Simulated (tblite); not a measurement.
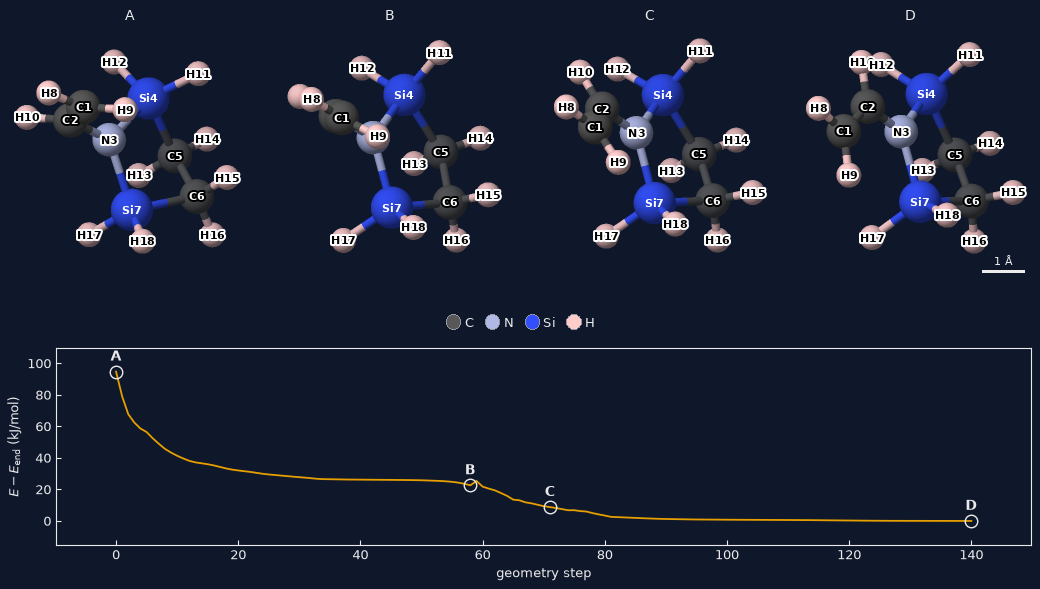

Frames of a relaxation of C$_{4}$H$_{11}$NSi$_{2}$, marked on the history of the run. Style: ball-and-stick. Shown from a free direction.

These are results of GFN2-xTB geometry optimisation, gas phase (tblite 0.8.0), not measurements. 

What happens along the run?

The largest move after the best rigid fit is that of H9, 2.12 Å. Largest moves by element: H 2.12 Å, C 0.78 Å, Si 0.48 Å, N 0.35 Å. Some distances before and after: N3–Si4 1.821 → 1.748 Å, N3–Si7 1.801 → 1.749 Å, C2–N3 1.410 → 1.378 Å, C5–C6 1.507 → 1.532 Å. Among the angles between lasting bonds that change: Si4–N3–Si7 103.6° → 115.9°, H13–C5–H14 115.0° → 106.4°, C5–C6–Si7 100.3° → 108.9°. Among other motions, torsion angles change about C2–N3 by about 90°, C6–Si7 by about 25°, C5–C6 by about 25°. After 140 geometry steps the energy has fallen by 94.8 kJ/mol. Cost: 1.1 s on 1 thread of Arm Neoverse V1, with other jobs on the host. From step 0 to 58: H atoms move most (0.69 Å), energy −72.1 kJ/mol. From step 58 to 71: H atoms move most (0.78 Å), energy −13.8 kJ/mol. From step 71 to 140: H9 moves most (0.80 Å), energy −8.79 kJ/mol.

```
step  E − E(0), kJ/mol
   0              0.00
   1            -15.70
   2            -27.01
   3            -32.34
   4            -36.14
   5            -38.31
   6            -42.28
   7            -45.78
   8            -49.00
   9            -51.37
  10            -53.38
  17            -60.46
  24            -64.83
  31            -67.30
  37            -68.42
  44            -68.68
  51            -69.07
  58            -72.15
  65            -81.22
  72            -86.54
  78            -89.77
  85            -92.83
  92            -93.65
  99            -93.96
 106            -94.09
 113            -94.21
 119            -94.40
 126            -94.67
 133            -94.73
 140            -94.75
```
